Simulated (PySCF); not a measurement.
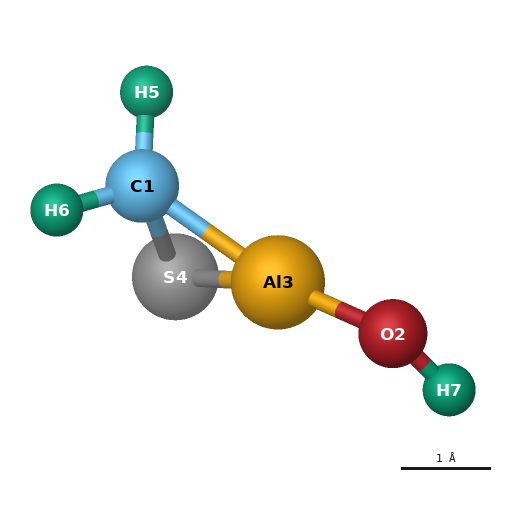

The atoms are numbered. The computed structure is the end point of a PBE0-D4/def2-TZVP optimisation. No frequency run is at hand to confirm it as a minimum.

**Describe the coordination of atom 2.**

O2 has 2 neighbours (Al3 at 1.68, H7 at 0.96 Å); the arrangement is bent.

**Which bond is the longest?**

Al3–S4, 2.111 Å.

**What is the dihedral angle S4–C1–Al3–O2?**

180° in size, that is anti.

The PBE0-D4/def2-TZVP run behind this (7 atoms in its input) needed 42 s of wall time on 2 threads of AMD EPYC 7B13. The host was shared with other jobs.
